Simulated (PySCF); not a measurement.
**NMR shielding calculation of C3H9NO2Si**

The run: NMR shielding calculation of C3H9NO2Si. Method and program: GIAO B97-2/pcSseg-1 NMR shielding, non-relativistic, gas phase (PySCF 2.14.0).

The run did not end well. The geometry comes from this level: GFN2-xTB, altered.

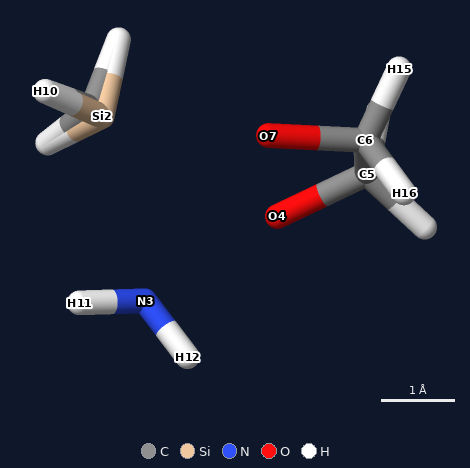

Figure 1. The structure as given in the input (stick view, seen at a tilt; atoms are numbered from 1 in the order of the input). Sticks are drawn by distance; a stretched bond gets none, so the picture shows separate pieces. Bond lengths as drawn: C–C 1.55 Å, C–H 1.08 to 1.10 Å, C–O 1.39 to 1.40 Å, C–Si 0.19 Å, H–N 1.00 to 1.01 Å and H–Si 1.16 to 1.17 Å.

The input
```
{"job": {"kind": "nmr", "xc": "B97-2", "basis": "pcSseg-1", "pop": true, "scf": {"max_cycle": 3}}, "charge": 0, "multiplicity": 1}
C      1.946321    -1.108933    -0.114691
Si     1.809047    -0.979637    -0.123471
N      1.209175     1.611200    -0.912715
O     -0.766317    -0.221843    -1.068110
C     -1.882398    -0.416505    -0.255909
C     -1.578229     0.179207     1.137819
O     -0.195689     0.324078     1.256197
H      1.589018    -2.068041     0.245004
H      2.382040    -1.257374    -1.095097
H      2.735049    -0.776890     0.549967
H      2.164887     1.871275    -0.755643
H      0.629572     2.416173    -1.081859
H     -2.744300     0.072368    -0.717233
H     -2.084778    -1.490411    -0.177057
H     -1.939094    -0.473433     1.936771
H     -2.046434     1.164045     1.243639
```

The first line tells a small driver script what to run in PySCF; the rest is the geometry in Å.

Run as:
```bash
OMP_NUM_THREADS=1 python <driver script> task.json out
```

Output
```
final grid: 127312 points
cycle   1  E = -524.5002988780  dE =  3.791e+01  |g| = 3.816e+00  |ddm| = 6.531e+01
cycle   2  E = -508.0546615846  dE =  1.645e+01  |g| = 7.450e+00  |ddm| = 4.845e+01
cycle   3  E = -526.0619196401  dE = -1.801e+01  |g| = 1.820e+00  |ddm| = 4.353e+01
SCF not converged, last energy = -526.0619196401
```

Outcome

| quantity | value |
| --- | --- |
| outcome | not converged |
| total energy | −526.061920 hartree |
| HOMO | −5.72 eV |
| LUMO | −5.23 eV |
| dipole moment | 24.45 D |
| hardware | 1 CPU thread, shared host |
| wall time | 7.8 s |
| peak memory | 0.67 GiB |

Some settings of this run were drawn to be unusual or wrong. The run did not converge. At least one of its steps failed, so the values that rest on that step are not results.

Hardware: one thread of Arm Neoverse N1. The machine was shared with other jobs.
